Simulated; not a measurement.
# What SrSe4S (built on the sites of a database entry of SrSO4) distorts into

Wanted: the energy along a soft mode of SrSe4S (built on the sites of a database entry of SrSO4) and the structure at the end.

Program: an electronic-structure code. Level of theory: DFT PBE, scalar-relativistic, plane waves, norm-conserving pseudopotentials. Results are calculated unless marked as measured.

The structure was built from a prototype and need not be the compound's stable phase.

### Step 1. The structure

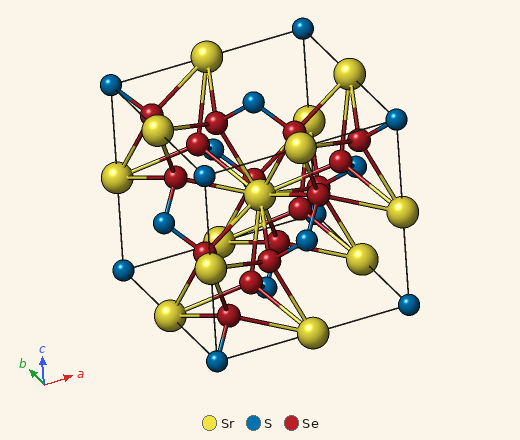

The starting structure, seen from a free direction (strontium yellow, sulfur blue, selenium red). This picture shows the conventional cell, with its axes. Bonds to atoms that aren't drawn are left out. Some periodic images of atoms are drawn too.

### Step 2. Zone-centre response

The cell comes from relaxations at this level that are not shown. The zone centre is the only wavevector solved here; it holds the modes that light can see, as far as symmetry allows. No field response is asked, since the mesh shows no gap.

Contents of input.yaml:

```yaml
crystal:
  lattice:
    - [0.0, 4.7595965469, 4.7595965469]
    - [4.7595965469, 0.0, 4.7595965469]
    - [4.7595965469, 4.7595965469, 0.0]
  atoms:
    - { symbol: Sr, position: [0.5, 0.5, 0.5] }
    - { symbol: S, position: [0.0, 0.0, 0.0] }
    - { symbol: Se, position: [0.8628027836, 0.8628027836, 0.8628027836] }
    - { symbol: Se, position: [0.4115916491, 0.8628027836, 0.8628027836] }
    - { symbol: Se, position: [0.8628027836, 0.4115916491, 0.8628027836] }
    - { symbol: Se, position: [0.8628027836, 0.8628027836, 0.4115916491] }
kpoints:
  mp_grid: { grid: [8, 8, 8] }
hamiltonian:
  xc: pbe
  pseudopotentials: { kind: nc }
scf:
  occupations: { method: methfessel_paxton, width: 0.2 }
output:
  eigenvalues: true
phonons:
  method: dfpt
```

Launch:

```
> dft run input.yaml --threads 8 --pin off --max-ram 14336MiB --backend cpu --events-out ev --progress --plain --runs-dir out
```

Numbers of over 12 decimals in the logs are rounded to 6 here.

The log of the run:

```text
Engine: dft, x86_64-unknown-linux-gnu
Pseudopotentials: kind: nc
Pseudopotential: Sr, nc, valence charge 10, recommended cutoff 925.187132 eV (normal), Sr.nc.paw (PseudoDojo's, or run here from an input of PseudoDojo's: the run reads no file of this project's for it)
Pseudopotential: S, nc, valence charge 6, recommended cutoff 770 eV (normal), S.nc.paw (PseudoDojo's, or run here from an input of PseudoDojo's: the run reads no file of this project's for it)
Pseudopotential: Se, nc, valence charge 16, recommended cutoff 1170.089609 eV (normal), Se.nc.paw
Functional definition: PBE
  parameter kappa = 0.804
  parameter beta = 0.066725
  exchange = pbe_x(kappa = kappa, mu = beta*pi^2/3)
  correlation = pbe_c(beta = beta)
Crystal: 6 atoms, lattice volume = 215.646 Å³
Basis set: ecut = 1170.089609 eV, 19603 PW (Γ), exchange–correlation on 160×160×160 points (8 copies of the dense FFT grid, shifted against one another)
Bands: 48, of which v1, the nominal top of the filled ones, is band 40 counted from 1 (39 counted from 0)
Symmetry: 24 space group operations
k-points: 150 of 512 (irreducible under 2 space group operations, time reversal used)
Non-local potential: Sr, projectors of the file, l = 0: 2, l = 1: 2, l = 2: 2
Non-local potential: S, projectors of the file, l = 0: 2, l = 1: 2, l = 2: 2
Non-local potential: Se, projectors of the file, l = 0: 2, l = 1: 2, l = 2: 2
Initial density: superposition of atomic densities (chi_scale 0.1, normalization cell, long waves kept (reshape's long-wave potential 0.01 eV rms))
Initial wavefunctions: pseudopotential atomic-orbital guess
Functional: x = pbe(κ = 0.804, μ = 0.219515), c = pbe(β = 0.066725)
SCF iter   1: F=—  HF=-14429.516452 eV  |F-HF|=—  |Δ(HF+E_count)|=         —  Δρ=3.62e-2  dr2=6.91e0  ethr=3.10e-3  ⟨swp⟩=7.4  Hψ=31462  notcnv=0
preconditioner: auto → LDOS  [metal: Δε(μ)=0.047 eV  Ē_g=7.262 eV  σ=0.200 eV  W_gap=0.20  n_scr=58 (ndim 8)  ℏωp=14.3 eV  f_vac=0.174  D(μ)=3.93/eV (n_scr^D=14)  β→1.0]
SCF iter   2: F=—  HF=-14427.689681 eV  |F-HF|=—  |Δ(HF+E_count)|=    1.83e0  S|Δr|=    0.00e0  Δρ=1.23e-2  dr2=6.70e-1  ethr=3.10e-3  ⟨swp⟩=5.1  Hψ=14318  notcnv=0  defer=273
SCF iter   3: F=—  HF=-14427.562813 eV  |F-HF|=—  |Δ(HF+E_count)|=   1.27e-1  S|Δr|=    0.00e0  Δρ=3.14e-3  dr2=3.83e-2  ethr=8.37e-4  ⟨swp⟩=3.3  Hψ=10349  notcnv=0  defer=345
SCF iter   4: F=—  HF=-14427.554507 eV  |F-HF|=—  |Δ(HF+E_count)|=   8.31e-3  S|Δr|=    0.00e0  Δρ=8.87e-4  dr2=1.46e-3  ethr=4.78e-5  ⟨swp⟩=2.1  Hψ=9885  notcnv=0  defer=343
SCF iter   5: F=—  HF=-14427.554432 eV  |F-HF|=—  |Δ(HF+E_count)|=   7.45e-5  S|Δr|=    0.00e0  Δρ=1.38e-4  dr2=6.78e-5  ethr=1.82e-6  ⟨swp⟩=2.1  Hψ=10265  notcnv=0  defer=343
SCF iter   6: F=—  HF=-14427.554477 eV  |F-HF|=—  |Δ(HF+E_count)|=   4.53e-5  S|Δr|=    0.00e0  Δρ=3.18e-5  dr2=1.35e-6  ethr=8.48e-8  ⟨swp⟩=3.1  Hψ=14014  notcnv=0  defer=343
SCF iter   7: F=—  HF=-14427.555051 eV  |F-HF|=—  |Δ(HF+E_count)|=   5.74e-4  S|Δr|=    0.00e0  Δρ=6.82e-6  dr2=1.42e-7  ethr=1.69e-9  ⟨swp⟩=2.5  Hψ=11758  notcnv=0  defer=343
SCF iter   8: F=—  HF=-14427.555051 eV  |F-HF|=—  |Δ(HF+E_count)|=   3.71e-8  S|Δr|=    0.00e0  Δρ=1.28e-6  dr2=3.01e-9  ethr=1.78e-10  ⟨swp⟩=2.0  Hψ=9907  notcnv=0  defer=343
SCF iter   9: F=—  HF=-14427.555051 eV  |F-HF|=—  |Δ(HF+E_count)|=  2.75e-10  S|Δr|=    0.00e0  Δρ=2.75e-7  dr2=1.24e-10  ethr=3.76e-12  ⟨swp⟩=3.0  Hψ=14751  notcnv=0  defer=343
SCF iter  10: F=-14427.555051 eV  HF=-14427.555051 eV  |F-HF|=1.46e-11  |Δ(HF+E_count)|=  9.09e-12  S|Δr|=    0.00e0  Δρ=3.98e-8  dr2=2.97e-12  ethr=1.00e-12  ⟨swp⟩=20.6  Hψ=53940  notcnv=0
SCF 1 converged in 10 iterations: F = -14427.555051 eV  dr2 = 2.97e-12
DFPT response loops at Γ: preconditioner auto → none (partly filled bands, converged f_vac=0.224); β = 0.50; Broyden in place of MSR1
the run's response loops start from zero, take more passes and end by a threshold: the memory limit or budget leaves too little room for the subspace of the ground state's own states beside the solves, or none could be made (phonons.method)
SCF converged after 10 iterations
Stability not checked: this state was not tested for a lower state beside it, because cold or Methfessel-Paxton smearing, or corrected tetrahedra, fill the levels in a way that the test cannot read (fill_not_monotonic; see scf.lower_state_search)
Free energy (F): -14427.555051 eV
Harris-Foulkes:  -14427.555051 eV  (|F-HF|=1.46e-11)
Internal energy: -14427.548991 eV  (E = F + TS)
E sigma→0 (E₀):  -14427.553536 eV
Entropy (-TS):   -0.006060 eV (-1.010 meV/atom)
Fermi energy:    5.063845 eV
--- Per-component energies (eV) ---
  E_band       = -1884.963948
  E_kinetic    = 8884.768287
  E_local      = -15084.082403  (includes V_loc(G=0)·N_el)
  E_nonlocal   = -4837.884778
  E_hartree    = 5624.661626
  E_xc         = -2945.598043
  E_vxc        = -2097.088164  (∫ρ·V_xc dr)
  E_ewald      = -6069.413681
  E_smearing   = -0.006060  (= −TS)
  E_closure    = -0.000000  (closes the sum)
  Σ components = -14427.555051   (vs F -14427.555051, Δ=0.00e0)
--- Band table (eV; the first three rows and the last of 150) ---
  k-point 0: bands = [... 36 lower, 3.5996, 3.5996, 5.2742, 5.2742, 5.2742, 6.2346, 6.9500, 6.9500, ... 4 higher]
  k-point 1: bands = [... 36 lower, 3.5382, 3.7847, 5.0679, 5.0679, 5.2767, 6.4194, 7.0770, 7.1360, ... 4 higher]
  k-point 2: bands = [... 36 lower, 3.3423, 4.1278, 4.7211, 4.7211, 5.2829, 6.6331, 7.4429, 7.4429, ... 4 higher]
  k-point 149: bands = [... 36 lower, 2.7756, 4.4293, 4.4293, 4.6029, 5.2916, 6.8496, 7.5731, 7.6957, ... 4 higher]
--- Phonons (Γ-DFPT): 3 representative perturbations + reference, on 150 of 512 k-points (Σ response iterations 26) ---
  k mesh reduced under 2 symmetry operations, with k and −k counted as one. Each operation leaves every solved perturbation unchanged. A smaller set is not used because it would not reduce the number of displacements times k-points to solve
  ASR residual: 5.004e-4 → 0.000e0 eV/Å²; symmetrization residual: 1.245e-4 eV/Å²
  ASR residual per site (eV/Å²): 1.09e-5 5.00e-4 1.56e-4 1.56e-4 1.56e-4 1.56e-4
  Γ frequencies (cm⁻¹): -128.68 -128.68 -128.68 -71.87 -71.87 -71.87 0.00 0.00 0.00 40.78 40.78 40.78 46.49 46.49 176.71 299.86 299.86 299.86
  non-analytic LO–TO correction: not included (Born effective charges unavailable; polar crystals: no LO–TO splitting at Γ)
```

Elapsed: 4.1 min, on 8 threads of AMD EPYC 9R45 (Zen 5), shared host; peak memory 14 GiB.

Numbers from this step:

```
volume per atom                                         : 35.94 Å³
gap on the k-mesh                                       : 0 eV
sum-rule residual before enforcement                    : 5.00e-4 eV/Å²
point group                                             : -43m
highest optical mode at the zone centre (no LO-TO term) : 299.9 cm⁻¹
lowest optical zone-centre mode                         : -128.7 cm⁻¹
```

Patterns of degenerate modes are one choice out of their space. Modes at Γ, with each element's share of the kinetic energy (negative means imaginary):

```
mode  frequency (cm⁻¹)  symmetry  Sr %  S %  Se %
   1            -128.7        T1     0    0   100
   2            -128.7        T1     0    0   100
   3            -128.7        T1     0    0   100
   4             -71.9        T2    63    0    37
   5             -71.9        T2    63    0    37
   6             -71.9        T2    63    0    37
   7               0.0  acoustic    20    7    73
   8               0.0  acoustic    20    7    73
   9               0.0  acoustic    20    7    73
  10              40.8        T2    17    5    78
  11              40.8        T2    17    5    78
  12              40.8        T2    17    5    78
  13              46.5         E     0    0   100
  14              46.5         E     0    0   100
  15             176.7        A1     0    0   100
  16             299.9        T2     0   88    12
  17             299.9        T2     0   88    12
  18             299.9        T2     0   88    12
```

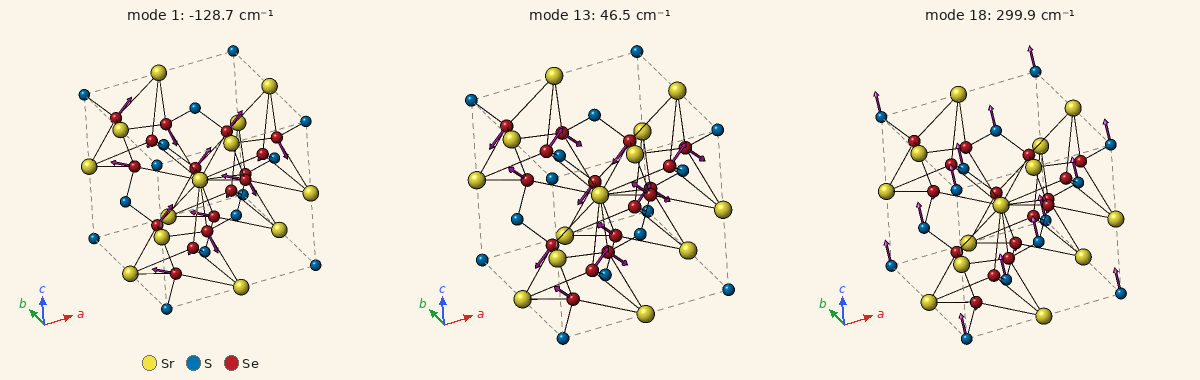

Displacement patterns of modes 1, 13 and 18 at Γ; arrows are exaggerated. Bonds to atoms that aren't drawn are left out. Some periodic images of atoms are drawn too.

Before it was imposed, the acoustic sum rule was missed by 5.0e-4 eV/Å². Small misses are needed for a sound result but don't prove that mesh and cutoff are converged. The lowest optical mode is imaginary, 128.7i cm⁻¹, so the energy falls along it.

### Step 3. The mode frozen in, largest atomic shift 0 Å

The mode followed lies at Γ with frequency 71.9i cm⁻¹ and is 3-fold degenerate, one of the unstable modes though not the softest. At small amplitude the distorted cell has space group no. 160 by a symmetry search on the positions. The undistorted cell that holds it gives the zero of energy on the same k mesh.

input.yaml: that of step 2 with these lines changed.

```diff
@@ -20,4 +20,4 @@
 output:
+  forces: true
+  stress: true
   eigenvalues: true
-phonons:
-  method: dfpt
```

The log of the run:

```text
[...]
Crystal: 6 atoms, lattice volume = 215.646 Å³
Basis set: ecut = 1170.089609 eV, 19603 PW (Γ), exchange–correlation on 160×160×160 points (8 copies of the dense FFT grid, shifted against one another)
Bands: 48, of which v1, the nominal top of the filled ones, is band 40 counted from 1 (39 counted from 0)
Symmetry: 24 space group operations
[...]
k-point 0: bands = [... 36 lower, 3.5995, 3.5995, 5.2742, 5.2742, 5.2742, 6.2346, 6.9500, 6.9500, ... 4 higher]
  k-point 1: bands = [... 36 lower, 3.5382, 3.7847, 5.0679, 5.0679, 5.2767, 6.4194, 7.0769, 7.1360, ... 4 higher]
  k-point 2: bands = [... 36 lower, 3.3423, 4.1278, 4.7211, 4.7211, 5.2828, 6.6331, 7.4428, 7.4428, ... 4 higher]
  k-point 28: bands = [... 36 lower, 3.3246, 4.0199, 4.0880, 4.1501, 6.3990, 6.7671, 7.4296, 7.9962, ... 4 higher]
[key lines of the parts left out:]
SCF converged after 8 iterations
Free energy (F): -14427.555051 eV
Fermi energy:    5.063825 eV
P = ⅓ Tr σ = 0.0013 GPa (0.013 kbar)
```

Run time: 4.5 s. Hardware: 8 threads; peak memory 2.3 GiB; 34 s of CPU time.

Numbers from this step:

* pressure: 0.001276 GPa
* energy from the undistorted cell: 0 meV/atom

The run ends at a pressure of 0.00 GPa, with forces up to 4.9e-4 eV/Å.

### Step 4. The mode frozen in, largest atomic shift 0.6 Å

The atoms are moved along the unstable eigenvector, the largest shift by 0.6 Å, with the cell fixed.

input.yaml, the sections that differ from step 3:

```yaml
crystal:
  lattice:
    - [0.0, 4.7595965469, 4.7595965469]
    - [4.7595965469, 0.0, 4.7595965469]
    - [4.7595965469, 4.7595965469, 0.0]
  atoms:
    - { symbol: Sr, position: [0.6091721193, 0.4636092936, 0.4636092936] }
    - { symbol: S, position: [-0.0094519351, 0.003150645, 0.003150645] }
    - { symbol: Se, position: [0.8179597673, 0.8880972061, 0.8880972061] }
    - { symbol: Se, position: [0.4288291348, 0.8570569551, 0.8570569551] }
    - { symbol: Se, position: [0.8179597673, 0.4058458205, 0.8880972061] }
    - { symbol: Se, position: [0.8179597673, 0.8880972061, 0.4058458205] }
# kpoints, hamiltonian, scf, output: as in step 3
```

The log of the run:

```text
[...]
Crystal: 6 atoms, lattice volume = 215.646 Å³
Basis set: ecut = 1170.089609 eV, 19603 PW (Γ), exchange–correlation on 160×160×160 points (8 copies of the dense FFT grid, shifted against one another)
Bands: 48, of which v1, the nominal top of the filled ones, is band 40 counted from 1 (39 counted from 0)
Symmetry: 6 space group operations
[...]
k-point 0: bands = [... 36 lower, 3.5711, 3.7620, 4.9578, 5.2423, 5.2423, 6.3280, 6.8770, 6.8770, ... 4 higher]
  k-point 1: bands = [... 36 lower, 3.5289, 3.9193, 4.7589, 5.0999, 5.2439, 6.4290, 6.9916, 7.0490, ... 4 higher]
  k-point 2: bands = [... 36 lower, 3.3932, 3.9394, 4.3753, 4.9039, 5.2627, 6.6095, 7.1800, 7.3985, ... 4 higher]
  k-point 64: bands = [... 36 lower, 2.6488, 4.7010, 4.7010, 4.9720, 5.3386, 6.9079, 7.5660, 7.9530, ... 4 higher]
[key lines of the parts left out:]
SCF converged after 9 iterations
Free energy (F): -14427.826975 eV
Fermi energy:    5.048972 eV
P = ⅓ Tr σ = 1.1091 GPa (11.091 kbar)
```

The job ended after 9.6 s (8 threads; peak memory 3 GiB; 72 s of CPU time).

Numbers from this step:

* pressure: 1.109 GPa
* energy from the undistorted cell: -45.78 meV/atom

The energy, extrapolated to zero smearing, is -45.78 meV/atom against the undistorted cell.

The run ends at a pressure of 1.11 GPa, with forces up to 0.46 eV/Å.

### Step 5. Energy along the mode, all amplitudes (two of the runs are shown above)

An imaginary frequency means negative curvature, so the energy should fall and then rise again as anharmonic terms take over.

This step gave:

| Quantity | Value |
| --- | --- |
| depth at the lowest point sampled | 45.78 meV/atom |
| largest atomic shift at that point | 0.6 Å |

Table of energy from the parent by largest shift of an atom, one sign:

```
largest shift of an atom, one sign (Å)  energy from the parent (meV/atom)
                                 0.000                                  0
                                 0.040                             -0.355
                                 0.080                              -1.38
                                 0.140                              -4.05
                                 0.220                              -9.34
                                 0.320                              -18.0
                                 0.450                              -31.2
                                 0.600                              -45.8
```

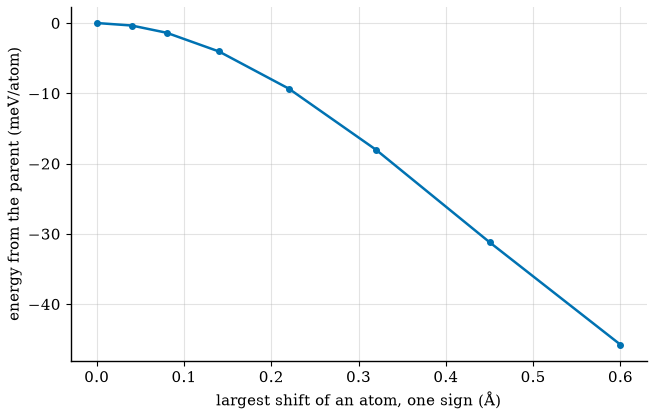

Energy from the parent, plotted against largest shift of an atom, one sign.

Displacement at unit largest shift by atom:

```csv
atom,x (Å),y (Å),z (Å),size
Sr1,-0.577,0.577,0.577,0.999
S2,0.050,-0.050,-0.050,0.087
Se3,0.401,-0.155,-0.155,0.457
Se4,-0.091,0.091,0.091,0.158
Se5,0.155,-0.155,-0.401,0.457
Se6,0.155,-0.401,-0.155,0.457
```

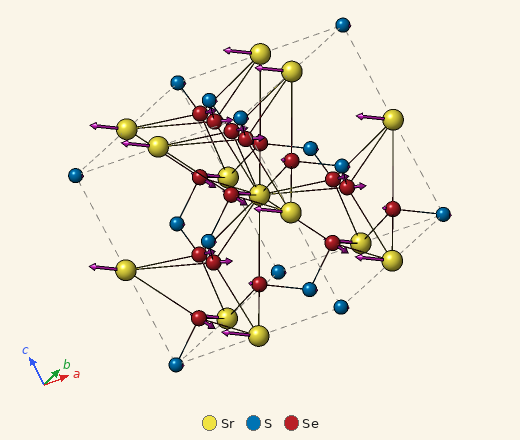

Displacement at unit largest shift as arrows, the longest 0.999 Å. Bonds to atoms that aren't drawn are left out. Some periodic images of atoms are drawn too.

The lowest of the steps tried is the last one, at 0.6 Å, 45.8 meV/atom below the parent; the bottom of the well need not coincide with a step.

(Part 1 of 3 ends here.)

[Logs are printed without paths, hosts, clocks, repeated set-up lines and the standing remarks that a program may print on its own settings, such as how far it seeks lower states.]

[Hosts, paths, dates, database ids (printed as entryN), source tags and the programs' standing remarks are cut or masked in the printed files.]
